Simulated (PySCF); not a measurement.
Input

```
{"job": {"kind": "nmr", "xc": "PBE0", "basis": "pcSseg-1"}, "charge": 0, "multiplicity": 1}
C     -2.922334     1.313899     0.537659
C     -2.339434     0.132004     0.479402
C     -1.083366    -0.150469    -0.282185
C      0.054604    -0.584355     0.652911
F      0.287630     0.436711     1.569901
C      1.306028    -0.891131    -0.134910
C      1.657204    -2.167466    -0.272996
B      2.137453     0.267259    -0.805147
N      1.936221     1.585534    -0.457271
H     -3.819672     1.482135     1.108086
H     -2.525185     2.166793     0.011645
H     -2.750583    -0.709707     1.021844
H     -1.247782    -0.967454    -0.989241
H     -0.765999     0.733347    -0.837506
H     -0.260673    -1.443845     1.260084
H      2.516669    -2.447623    -0.857240
H      1.111868    -2.980139     0.185776
H      2.941869     0.007828    -1.618103
H      2.461998     2.351950    -0.841803
H      1.298335     1.875406     0.266057
```

Launched as:

```sh
OMP_NUM_THREADS=1 python probes_run.py task.json out
```

Geometry: GFN2-xTB.

The calculation used PySCF, PBE0/pcSseg-1, SCF density, gas phase, non-relativistic.

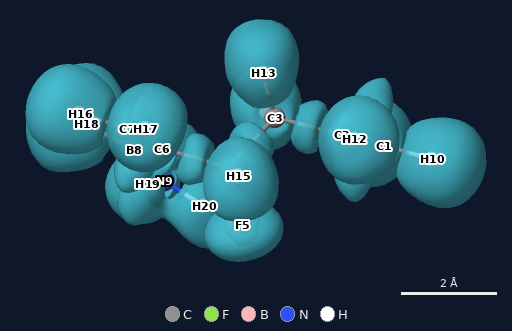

C$_{6}$H$_{11}$BFN (SMILES C=CC[C@H](F)C(=C)BN). Isosurface of the ELF at 0.75 (cyan), seen from one side. Core shells and regions of very low density are left out.

Describe the localisation domains.

Answer. At this value the surface marks out one region between bonded B–C atoms (shared pairs), five regions between bonded C–C atoms (shared pairs), nine regions around hydrogen nuclei, one region on F in which the atom's valence shell and bonds are merged and one joined region spread over several atoms (H, N), in which their bonds and any lone pairs are merged.

Values along some short contacts:
C–C (1.32 Å): the ELF peaks at about 0.95 between the atoms; a short, multiple covalent bond. B–N (1.38 Å): the ELF peaks at about 0.95 between the atoms: a polar covalent bond.

Cost: the PBE0/pcSseg-1 NMR shielding run behind this (20 atoms in its input) took 53 s of wall time on one thread of Arm Neoverse V1, with a peak memory of 0.94 GiB. The host was shared with other jobs, which can slow a run.
